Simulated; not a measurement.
Single-point calculation of NF3 (part 1 of 2)

The run: single-point calculation of NF3 (molecule in a box, 4 atoms in the cell). Method and program: DFT PBE+D3(BJ), scalar-relativistic, plane waves, PAW, no spin polarisation.

The structure derives from an entry of the Crystallography Open Database. It belongs to a series of runs on one base structure; here: the molecular layer at its places in the relaxed adsorbed structure. Figures and captions count atoms from 1; the log counts them from 0 in places.

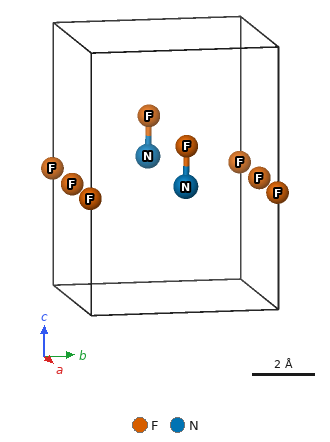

The structure as given in the input (ball-and-stick view of the cell of the calculation, with the vacuum cut short, seen slightly off an axis).

Input:
```yaml
crystal:
  lattice:
    - [6.2014901218, 0.0, 0.0]
    - [0.0, 6.2014901218, 0.0]
    - [0.0, 0.0, 24.5364157186]
  atoms:
    - { symbol: F, position: [0.9986875785, -0.0048338641, 0.581846877] }
    - { symbol: "N", position: [0.9959990863, -0.494306676, 0.5938491191] }
    - { symbol: F, position: [0.9949057299, -0.4888278221, 0.6478290184] }
    - { symbol: F, position: [0.4977081028, -0.0003901786, 0.5809589545] }
basis:
  ecutwfc: 420
kpoints:
  mp_grid: { grid: [3, 3, 1] }
hamiltonian:
  xc: pbe
  dispersion: d3bj
scf:
  occupations: { method: gaussian, width: 0.1 }
output:
  forces: true
  eigenvalues: true
  write_density: true
  volumetric_format: npy
efield:
  axis: 3
  dipole_correction: true
  ramp_width: 0.04
```

Launched with:
```bash
dft run input.yaml --threads 4 --pin off --max-ram 10240MiB --backend cpu --events-out ev --progress --plain --runs-dir out
```

The program's output:
```
Engine: dft, aarch64-unknown-linux-gnu
Pseudopotentials: kind: paw
Pseudopotential: F, paw, valence charge 7, recommended cutoff 420 eV (normal), F.paw
Pseudopotential: N, paw, valence charge 5, recommended cutoff 420 eV (normal), N.paw
Functional definition: PBE
  parameter kappa = 0.804
  parameter beta = 0.06672455060314922
  exchange = pbe_x(kappa = kappa, mu = beta*pi^2/3)
  correlation = pbe_c(beta = beta)
Crystal: 4 atoms, lattice volume = 943.633 Å³
Basis set: ecut = 420 eV, 18455 PW (Γ), exchange–correlation on 90×90×360 points (8 copies of the dense FFT grid, shifted against one another)
Bands: 17, of which v1, the nominal top of the filled ones, is band 13 counted from 1 (12 counted from 0)
Symmetry: 1 space group operations
Space group: P1 (ITA 1), of the structure as read, at distance tolerance 9.8e-5 Å
k-points: 5 of 9 (time reversal used)
Non-local potential: F, projectors of the file, l = 0: 2, l = 1: 2, l = 2: 1
Non-local potential: N, projectors of the file, l = 0: 2, l = 1: 2, l = 2: 1
PAW form: soft (Blöchl's): semilocal exchange-correlation on the pseudo side does not see the compensation charge
PAW one-centre angular grid: F, 110 points (default); XC on 64 Gauss nodes
PAW one-centre angular grid: N, 110 points (default); XC on 64 Gauss nodes
Initial density: superposition of atomic densities (neutral atoms: chi_scale 0, normalization atom), corrected by the library's trained network
Initial wavefunctions: pseudopotential atomic-orbital guess
Functional: x = pbe(κ = 0.804, μ = 0.2195149727645171), c = pbe(β = 0.06672455060314922)
```

Time and hardware: the PBE+D3(BJ) single point behind this (4 atoms in its input) took 6.8 s on 4 threads of Arm Neoverse V1, with a peak memory of 0.88 GiB. The host was shared, and the program was a development build.
